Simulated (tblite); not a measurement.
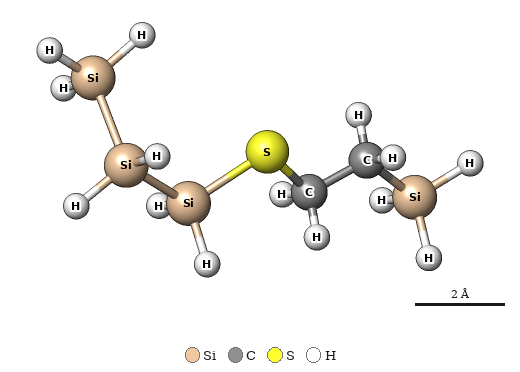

Fig. 1: The input geometry (ball-and-stick view, seen at a tilt). Bond lengths as drawn: C–C 1.52 Å, C–H 1.09 to 1.11 Å, C–S 1.83 Å, C–Si 1.88 Å, H–Si 1.48 to 1.50 Å, Si–Si 2.29 Å and S–Si 2.15 Å.

Run report: C2H14SSi4, geometry relaxation (part 1 of 2)

- system: C2H14SSi4, SMILES [SiH3]CCS[SiH2][SiH2][SiH3]
- method: GFN2-xTB geometry optimisation, gas phase (tblite 0.8.0)

It belongs to a series of runs on one base structure; here: H on C replaced by CH2SiH3.

The input
```
{"job": {"kind": "relax", "xc": "GFN2-xTB", "basis": "xTB"}, "charge": 0, "multiplicity": 1}
Si     4.329900     1.006200    -0.104400
C      2.549100     1.080100     0.495200
C      1.646500     0.018500    -0.112800
S     -0.043600     0.205400     0.550600
Si    -1.145200    -1.358100    -0.432500
Si    -3.334300    -1.436800     0.234000
Si    -4.280400     0.489300    -0.574900
H      5.141300     2.069100     0.554900
H      4.360800     1.207100    -1.573200
H      4.906300    -0.320200     0.207200
H      2.162100     2.077700     0.293100
H      2.567100     0.956300     1.597300
H      1.593300     0.141200    -1.195300
H      2.010600    -0.987500     0.100300
H     -1.040100    -1.105700    -1.899700
H     -0.453200    -2.635600    -0.130300
H     -4.009000    -2.628800    -0.339400
H     -3.451200    -1.533900     1.721600
H     -3.660300     1.698600     0.034000
H     -5.731200     0.513200    -0.257500
H     -4.127500     0.560900    -2.044200
```

The first line tells a small driver script what to run in tblite; the rest is the geometry in Å.

Run as:
```bash
OMP_NUM_THREADS=1 python <driver script> task.json out
```

Output
```
step      E/eV     max force
  0    -587.05408    0.884
  1    -587.10223    0.414
  2    -587.13267    0.330
  3    -587.14275    0.332
  4    -587.16010    0.296
  5    -587.17038    0.371
  6    -587.18301    0.343
  7    -587.19416    0.324
  8    -587.20396    0.244
  9    -587.21026    0.160
 10    -587.21457    0.148
 11    -587.21744    0.109
 12    -587.21960    0.115
 13    -587.22157    0.111
 14    -587.22358    0.120
 15    -587.22560    0.102
 16    -587.22742    0.083
 17    -587.22880    0.079
 18    -587.22979    0.090
 19    -587.23066    0.082
 20    -587.23165    0.075
 21    -587.23288    0.086
 22    -587.23432    0.108
 23    -587.23560    0.084
 24    -587.23646    0.060
 25    -587.23703    0.060
 26    -587.23759    0.072
 27    -587.23828    0.082
 28    -587.23899    0.060
 29    -587.23957    0.056
 30    -587.24005    0.050
 31    -587.24054    0.068
 32    -587.24108    0.067
 33    -587.24155    0.047
 34    -587.24192    0.047
 35    -587.24220    0.040
 36    -587.24243    0.040
 37    -587.24259    0.028
 38    -587.24270    0.026
 39    -587.24280    0.029
 40    -587.24291    0.025
 41    -587.24305    0.029
 42    -587.24318    0.027
 43    -587.24332    0.028
 44    -587.24346    0.030
 45    -587.24362    0.039
 46    -587.24377    0.032
 47    -587.24388    0.026
 48    -587.24398    0.027
 49    -587.24410    0.027
 50    -587.24423    0.032
 51    -587.24436    0.028
 52    -587.24448    0.023
 53    -587.24459    0.027
 54    -587.24468    0.025
 55    -587.24475    0.020
 56    -587.24481    0.021
 57    -587.24487    0.021
 58    -587.24495    0.029
 59    -587.24510    0.040
 60    -587.24532    0.043
 61    -587.24558    0.037
 62    -587.24580    0.028
 63    -587.24592    0.022
 64    -587.24602    0.025
 65    -587.24616    0.041
 66    -587.24637    0.054
 67    -587.24665    0.053
 68    -587.24689    0.035
 69    -587.24704    0.034
 70    -587.24714    0.028
 71    -587.24724    0.030
 72    -587.24734    0.028
 73    -587.24743    0.019
 74    -587.24748    0.017
 75    -587.24753    0.015
 76    -587.24759    0.020
 77    -587.24764    0.017
 78    -587.24768    0.013
 79    -587.24770    0.013
 80    -587.24773    0.012
 81    -587.24776    0.016
 82    -587.24780    0.013
 83    -587.24782    0.008
```

Trajectory as extended XYZ (Å, eV, eV/Å), 23 of the 84 frames kept, from step=0 to step=83
```
21
Properties=species:S:1:pos:R:3:forces:R:3 step=0 energy=-587.05408
Si    4.3299    1.0062   -0.1044    0.8170   0.0050  -0.3380
C     2.5491    1.0801    0.4952   -0.0520  -0.2060   0.6460
C     1.6465    0.0185   -0.1128    0.2830   0.2600  -0.1390
S    -0.0436    0.2054    0.5506   -0.2500  -0.0750   0.0900
Si   -1.1452   -1.3581   -0.4325    0.3040  -0.5720  -0.3340
Si   -3.3343   -1.4368    0.2340   -0.1610   0.0000   0.4270
Si   -4.2804    0.4893   -0.5749   -0.4200   0.4430   0.1240
H     5.1413    2.0691    0.5549   -0.3140  -0.3400  -0.1890
H     4.3608    1.2071   -1.5732    0.0060  -0.0390   0.2950
H     4.9063   -0.3202    0.2072   -0.0950   0.2320  -0.0480
H     2.1621    2.0777    0.2931   -0.2430  -0.0360   0.0310
H     2.5671    0.9563    1.5973   -0.2150   0.0870  -0.4560
H     1.5933    0.1412   -1.1953   -0.0470   0.0030  -0.0250
H     2.0106   -0.9875    0.1003   -0.0770   0.0320   0.1100
H    -1.0401   -1.1057   -1.8997    0.1410  -0.0820   0.4310
H    -0.4532   -2.6356   -0.1303    0.0900   0.3450  -0.1780
H    -4.0090   -2.6288   -0.3394    0.2260   0.1480   0.1980
H    -3.4512   -1.5339    1.7216   -0.0160  -0.0940  -0.4590
H    -3.6603    1.6986    0.0340   -0.2260  -0.3290  -0.2600
H    -5.7312    0.5132   -0.2575    0.3100   0.1390  -0.1660
H    -4.1275    0.5609   -2.0442   -0.0620   0.0800   0.2400
21
Properties=species:S:1:pos:R:3:forces:R:3 step=4 energy=-587.16010
Si    4.3597    1.0012   -0.1201   -0.1850  -0.0410   0.0280
C     2.5652    1.0787    0.5028   -0.2160  -0.0370   0.0890
C     1.6596    0.0325   -0.1157   -0.1020  -0.0460  -0.0010
S    -0.0612    0.1876    0.5496    0.0820  -0.0340  -0.0310
Si   -1.1396   -1.3953   -0.4430    0.0020  -0.0040   0.1400
Si   -3.3365   -1.4164    0.2447    0.0650   0.0770  -0.0670
Si   -4.3049    0.5055   -0.5670   -0.0270  -0.0890   0.0210
H     5.1220    2.0486    0.5436    0.0710   0.0860   0.0530
H     4.3643    1.2055   -1.5625    0.0360   0.0070  -0.1450
H     4.9063   -0.3101    0.2038    0.0870  -0.1200   0.0050
H     2.1418    2.0639    0.3005    0.0010   0.0290  -0.0120
H     2.5436    0.9587    1.5897    0.0030  -0.0080  -0.0510
H     1.5910    0.1464   -1.1979    0.0070   0.0320   0.0120
H     2.0004   -0.9780    0.1117   -0.0090   0.0150   0.0260
H    -1.0179   -1.1140   -1.8712    0.1310  -0.0310  -0.0890
H    -0.4209   -2.6236   -0.1479    0.2610  -0.1250  -0.0600
H    -3.9833   -2.6152   -0.3152    0.0870   0.0030   0.0660
H    -3.4559   -1.5490    1.6962   -0.0250  -0.0630   0.0700
H    -3.6791    1.6827    0.0129    0.0080   0.1660   0.0220
H    -5.7269    0.5350   -0.2723   -0.2340   0.1260  -0.0210
H    -4.1366    0.5722   -2.0187   -0.0430   0.0590  -0.0560
21
Properties=species:S:1:pos:R:3:forces:R:3 step=8 energy=-587.20396
Si    4.3413    0.9882   -0.1250    0.0350   0.0270   0.0070
C     2.5432    1.0751    0.5071    0.0340   0.0320  -0.0370
C     1.6447    0.0317   -0.1171   -0.0140  -0.0410   0.0140
S    -0.0637    0.1661    0.5458   -0.0760   0.1030   0.1090
Si   -1.1226   -1.4341   -0.4283    0.2170  -0.0420  -0.1030
Si   -3.3213   -1.3839    0.2452    0.0410  -0.1000   0.0990
Si   -4.3391    0.5127   -0.5563   -0.0690   0.1920  -0.0300
H     5.1159    2.0438    0.5418   -0.0760  -0.0830  -0.0470
H     4.3754    1.2037   -1.5802   -0.0250  -0.0490   0.1290
H     4.9237   -0.3233    0.1994   -0.0750   0.0980  -0.0490
H     2.1218    2.0599    0.3048    0.0070   0.0750  -0.0270
H     2.5209    0.9557    1.5904    0.0200  -0.0280   0.0590
H     1.5903    0.1576   -1.1982   -0.0320  -0.0610  -0.0090
H     1.9903   -0.9704    0.1259    0.0370  -0.1040  -0.0810
H    -0.9645   -1.1331   -1.8593    0.0340  -0.0760   0.0310
H    -0.3273   -2.6401   -0.1804    0.0420   0.0200  -0.0220
H    -3.9388   -2.6054   -0.2799   -0.0140  -0.0910  -0.0990
H    -3.4654   -1.5765    1.6908    0.0320   0.0570   0.0790
H    -3.6991    1.7054   -0.0025   -0.0630   0.0400   0.0310
H    -5.7770    0.5871   -0.2922   -0.0010   0.0370  -0.0060
H    -4.1576    0.5968   -2.0080   -0.0530  -0.0050  -0.0490
21
Properties=species:S:1:pos:R:3:forces:R:3 step=11 energy=-587.21744
Si    4.3343    0.9869   -0.1241   -0.0340   0.0030   0.0180
C     2.5352    1.0762    0.5077    0.0670   0.0010  -0.0160
C     1.6377    0.0266   -0.1151    0.0370   0.0310   0.0300
S    -0.0690    0.1706    0.5553    0.0110  -0.0270   0.0000
Si   -1.0974   -1.4465   -0.4299   -0.0700   0.0310   0.0480
Si   -3.3114   -1.3849    0.2524    0.0150   0.0270  -0.0750
Si   -4.3536    0.5300   -0.5560    0.0750  -0.0790   0.0040
H     5.1085    2.0369    0.5383   -0.0210   0.0030   0.0090
H     4.3756    1.1978   -1.5745   -0.0380  -0.0270   0.0320
H     4.9214   -0.3193    0.1931   -0.0560   0.0220  -0.0170
H     2.1185    2.0664    0.3027    0.0120  -0.0620   0.0130
H     2.5182    0.9523    1.5934   -0.0050   0.0160  -0.0330
H     1.5856    0.1533   -1.1978   -0.0640  -0.0540   0.0390
H     1.9910   -0.9787    0.1201   -0.0270   0.0180  -0.0510
H    -0.9439   -1.1471   -1.8574    0.0440  -0.0410  -0.0350
H    -0.2923   -2.6458   -0.1916    0.0600   0.0030   0.0130
H    -3.9271   -2.6123   -0.2814    0.0250   0.0140  -0.0480
H    -3.4639   -1.5773    1.7005    0.0470   0.0630   0.0170
H    -3.7113    1.7211   -0.0013   -0.0680   0.0370   0.0230
H    -5.7948    0.6072   -0.2980    0.0470   0.0230  -0.0010
H    -4.1704    0.6036   -2.0124   -0.0570  -0.0020   0.0310
21
Properties=species:S:1:pos:R:3:forces:R:3 step=15 energy=-587.22560
Si    4.3272    0.9877   -0.1213    0.0430   0.0020  -0.0170
C     2.5369    1.0742    0.5069   -0.0730  -0.0250   0.0120
C     1.6371    0.0268   -0.1101   -0.0620  -0.0530  -0.0340
S    -0.0685    0.1673    0.5628    0.0020  -0.0220   0.0230
Si   -1.0894   -1.4527   -0.4255    0.0620  -0.0240  -0.0450
Si   -3.3034   -1.3822    0.2470    0.0150  -0.0140   0.0250
Si   -4.3501    0.5289   -0.5526   -0.0160   0.0470   0.0130
H     5.0998    2.0352    0.5396    0.0130   0.0430   0.0320
H     4.3664    1.1887   -1.5680   -0.0310   0.0080  -0.0670
H     4.9082   -0.3168    0.1868   -0.0010  -0.0750   0.0250
H     2.1179    2.0604    0.3031   -0.0200   0.0360  -0.0170
H     2.5163    0.9536    1.5908    0.0100  -0.0050   0.0450
H     1.5678    0.1417   -1.1910   -0.0180   0.0490  -0.0430
H     1.9866   -0.9814    0.1085    0.0190  -0.0310   0.0520
H    -0.9202   -1.1668   -1.8592    0.0130  -0.0250   0.0400
H    -0.2585   -2.6433   -0.1960   -0.0200   0.0600   0.0300
H    -3.9123   -2.6116   -0.2930    0.0180   0.0300  -0.0180
H    -3.4507   -1.5620    1.7029    0.0410   0.0490  -0.0790
H    -3.7362    1.7370    0.0035   -0.0290  -0.0170   0.0020
H    -5.7925    0.6244   -0.3017    0.0400  -0.0300   0.0250
H    -4.1915    0.6078   -2.0094   -0.0070  -0.0040  -0.0050
21
Properties=species:S:1:pos:R:3:forces:R:3 step=19 energy=-587.23066
Si    4.3266    0.9872   -0.1219   -0.0280  -0.0210  -0.0060
C     2.5299    1.0699    0.5070    0.0270   0.0070  -0.0120
C     1.6292    0.0198   -0.1110    0.0280   0.0250   0.0190
S    -0.0693    0.1597    0.5723   -0.0110  -0.0080   0.0170
Si   -1.0782   -1.4574   -0.4271   -0.0060   0.0090   0.0120
Si   -3.2923   -1.3793    0.2404    0.0290   0.0420  -0.0590
Si   -4.3476    0.5326   -0.5499   -0.0070  -0.0010  -0.0160
H     5.0953    2.0406    0.5455   -0.0280  -0.0380  -0.0260
H     4.3536    1.1842   -1.5739   -0.0090   0.0060   0.0210
H     4.8977   -0.3268    0.1872   -0.0120   0.0190   0.0060
H     2.1139    2.0590    0.3008   -0.0180  -0.0330   0.0020
H     2.5157    0.9532    1.5937   -0.0220  -0.0140  -0.0410
H     1.5524    0.1423   -1.1924    0.0110   0.0110   0.0270
H     1.9860   -0.9874    0.1092   -0.0140   0.0180   0.0010
H    -0.9015   -1.1837   -1.8574    0.0190   0.0130  -0.0390
H    -0.2385   -2.6339   -0.1904    0.0150  -0.0350   0.0500
H    -3.9000   -2.6055   -0.3050    0.0000   0.0120  -0.0010
H    -3.4333   -1.5419    1.6935    0.0210   0.0090   0.0030
H    -3.7566    1.7468    0.0086    0.0310   0.0230   0.0110
H    -5.7858    0.6278   -0.2971   -0.0440  -0.0520   0.0460
H    -4.2063    0.6097   -2.0080    0.0190   0.0080  -0.0140
21
Properties=species:S:1:pos:R:3:forces:R:3 step=23 energy=-587.23560
Si    4.3193    0.9796   -0.1261   -0.0410   0.0020   0.0050
C     2.5266    1.0669    0.5037   -0.0540  -0.0070   0.0280
C     1.6247    0.0177   -0.1075   -0.0370   0.0050   0.0130
S    -0.0727    0.1497    0.5889    0.0700   0.0290  -0.0360
Si   -1.0607   -1.4630   -0.4309    0.0280  -0.0280  -0.0170
Si   -3.2726   -1.3638    0.2187   -0.0590  -0.0030   0.0430
Si   -4.3515    0.5432   -0.5518   -0.0130   0.0060   0.0210
H     5.0815    2.0337    0.5432    0.0090  -0.0140  -0.0160
H     4.3365    1.1823   -1.5760    0.0100  -0.0060  -0.0050
H     4.8833   -0.3340    0.1909    0.0060   0.0010  -0.0080
H     2.1020    2.0510    0.2977    0.0110   0.0240   0.0000
H     2.5081    0.9471    1.5883    0.0150   0.0100   0.0280
H     1.5404    0.1490   -1.1872   -0.0010  -0.0450   0.0280
H     1.9822   -0.9893    0.1128   -0.0100   0.0230  -0.0430
H    -0.8743   -1.1976   -1.8639    0.0390   0.0070   0.0120
H    -0.2159   -2.6326   -0.1657   -0.0220  -0.0140   0.0110
H    -3.8862   -2.5927   -0.3176    0.0070   0.0290   0.0100
H    -3.4059   -1.5163    1.6774    0.0180   0.0010  -0.0550
H    -3.7682    1.7611    0.0154    0.0000  -0.0210  -0.0320
H    -5.7907    0.6098   -0.2748    0.0300  -0.0400   0.0080
H    -4.2148    0.6152   -2.0114   -0.0070   0.0390   0.0050
21
Properties=species:S:1:pos:R:3:forces:R:3 step=26 energy=-587.23759
Si    4.3114    0.9767   -0.1270    0.0040  -0.0010  -0.0030
C     2.5211    1.0661    0.5055    0.0130   0.0220   0.0140
C     1.6204    0.0178   -0.1047    0.0130  -0.0100  -0.0150
S    -0.0686    0.1493    0.5908   -0.0710   0.0020  -0.0090
Si   -1.0532   -1.4664   -0.4330   -0.0190   0.0140   0.0120
Si   -3.2702   -1.3574    0.2130    0.0400   0.0110  -0.0300
Si   -4.3534    0.5467   -0.5513    0.0110  -0.0050  -0.0150
H     5.0776    2.0290    0.5400    0.0100  -0.0050  -0.0090
H     4.3315    1.1809   -1.5768    0.0030  -0.0110  -0.0030
H     4.8785   -0.3358    0.1912   -0.0030   0.0030  -0.0130
H     2.0990    2.0507    0.2971   -0.0010   0.0250   0.0170
H     2.5067    0.9463    1.5897   -0.0030   0.0180   0.0400
H     1.5363    0.1464   -1.1830   -0.0030  -0.0090  -0.0420
H     1.9799   -0.9882    0.1092    0.0140  -0.0320  -0.0020
H    -0.8597   -1.2012   -1.8656    0.0440  -0.0020   0.0250
H    -0.2110   -2.6350   -0.1548   -0.0230  -0.0120  -0.0020
H    -3.8814   -2.5853   -0.3212   -0.0150  -0.0070  -0.0030
H    -3.3942   -1.5074    1.6675    0.0010  -0.0120   0.0320
H    -3.7714    1.7643    0.0144    0.0000  -0.0010  -0.0200
H    -5.7899    0.5974   -0.2651    0.0050  -0.0240   0.0040
H    -4.2183    0.6222   -2.0117   -0.0190   0.0380   0.0210
21
Properties=species:S:1:pos:R:3:forces:R:3 step=30 energy=-587.24005
Si    4.3019    0.9728   -0.1291    0.0180   0.0080   0.0010
C     2.5144    1.0681    0.5112    0.0050  -0.0170  -0.0200
C     1.6163    0.0165   -0.1038   -0.0060   0.0120   0.0070
S    -0.0762    0.1491    0.5907    0.0260   0.0060  -0.0110
Si   -1.0451   -1.4706   -0.4338    0.0090  -0.0120  -0.0060
Si   -3.2589   -1.3478    0.2005   -0.0100  -0.0380   0.0290
Si   -4.3541    0.5502   -0.5523    0.0080  -0.0040   0.0070
H     5.0747    2.0215    0.5333    0.0190   0.0150   0.0020
H     4.3242    1.1758   -1.5790   -0.0100  -0.0110  -0.0030
H     4.8704   -0.3386    0.1882   -0.0060  -0.0120  -0.0100
H     2.0941    2.0543    0.3014   -0.0020  -0.0230   0.0240
H     2.5030    0.9499    1.5978   -0.0200   0.0060  -0.0450
H     1.5299    0.1413   -1.1843    0.0170   0.0280   0.0260
H     1.9788   -0.9916    0.1045   -0.0150   0.0310   0.0290
H    -0.8255   -1.2078   -1.8618    0.0330  -0.0090   0.0010
H    -0.2100   -2.6405   -0.1395   -0.0240  -0.0090  -0.0030
H    -3.8774   -2.5752   -0.3273   -0.0100  -0.0060  -0.0040
H    -3.3760   -1.4967    1.6580   -0.0020  -0.0070   0.0010
H    -3.7767    1.7702    0.0085   -0.0010   0.0240   0.0090
H    -5.7874    0.5733   -0.2499   -0.0030  -0.0050   0.0000
H    -4.2294    0.6428   -2.0096   -0.0240   0.0250  -0.0340
21
Properties=species:S:1:pos:R:3:forces:R:3 step=34 energy=-587.24192
Si    4.3003    0.9721   -0.1301    0.0030   0.0000   0.0010
C     2.5128    1.0679    0.5110    0.0060   0.0240   0.0120
C     1.6134    0.0185   -0.1023    0.0070   0.0090  -0.0010
S    -0.0788    0.1512    0.5875    0.0060   0.0070   0.0120
Si   -1.0395   -1.4747   -0.4351    0.0030   0.0060  -0.0070
Si   -3.2530   -1.3490    0.1971   -0.0240   0.0190  -0.0140
Si   -4.3519    0.5519   -0.5534   -0.0020   0.0170  -0.0150
H     5.0787    2.0199    0.5287    0.0070   0.0010  -0.0040
H     4.3176    1.1689   -1.5811   -0.0070  -0.0010  -0.0010
H     4.8635   -0.3430    0.1830   -0.0030  -0.0040  -0.0010
H     2.0903    2.0537    0.3097   -0.0030   0.0220  -0.0380
H     2.4962    0.9534    1.5961    0.0180  -0.0360   0.0250
H     1.5303    0.1446   -1.1820    0.0090   0.0120  -0.0100
H     1.9749   -0.9884    0.1091   -0.0070   0.0010   0.0180
H    -0.7926   -1.2146   -1.8583    0.0100  -0.0120  -0.0150
H    -0.2164   -2.6487   -0.1305    0.0010  -0.0240   0.0120
H    -3.8789   -2.5716   -0.3321   -0.0070  -0.0140   0.0010
H    -3.3656   -1.4937    1.6552   -0.0080  -0.0130   0.0030
H    -3.7809    1.7786    0.0055   -0.0190  -0.0190   0.0050
H    -5.7851    0.5555   -0.2406    0.0270   0.0070  -0.0040
H    -4.2441    0.6644   -2.0137   -0.0170  -0.0030   0.0220
21
Properties=species:S:1:pos:R:3:forces:R:3 step=38 energy=-587.24270
Si    4.2996    0.9718   -0.1304   -0.0050   0.0000  -0.0010
C     2.5126    1.0710    0.5129    0.0000  -0.0020   0.0020
C     1.6136    0.0214   -0.1015    0.0010   0.0050   0.0040
S    -0.0791    0.1526    0.5881   -0.0060  -0.0060  -0.0070
Si   -1.0362   -1.4761   -0.4367   -0.0010  -0.0050   0.0010
Si   -3.2533   -1.3471    0.1928    0.0140  -0.0090  -0.0080
Si   -4.3508    0.5544   -0.5554   -0.0010  -0.0080   0.0070
H     5.0815    2.0192    0.5258    0.0040  -0.0060  -0.0080
H     4.3126    1.1657   -1.5821   -0.0040   0.0020   0.0030
H     4.8592   -0.3456    0.1807   -0.0020   0.0040   0.0020
H     2.0888    2.0562    0.3076    0.0150   0.0000   0.0060
H     2.4966    0.9496    1.5981    0.0120   0.0100  -0.0030
H     1.5320    0.1480   -1.1816    0.0080  -0.0020   0.0060
H     1.9720   -0.9859    0.1139    0.0060   0.0090  -0.0040
H    -0.7757   -1.2205   -1.8593    0.0000  -0.0140   0.0050
H    -0.2202   -2.6552   -0.1234   -0.0120   0.0090   0.0060
H    -3.8804   -2.5714   -0.3345    0.0020   0.0050   0.0050
H    -3.3615   -1.4935    1.6526   -0.0100  -0.0060  -0.0230
H    -3.7860    1.7805    0.0062   -0.0010   0.0060   0.0150
H    -5.7803    0.5483   -0.2360   -0.0160   0.0120   0.0040
H    -4.2539    0.6736   -2.0138   -0.0050  -0.0040  -0.0140
```

Run time: the GFN2-xTB geometry optimisation behind this (21 atoms in its input) took 1.8 s (wall time) on one thread of Arm Neoverse N1, with a peak memory of 0.18 GiB. The host was shared, so the time is rough.
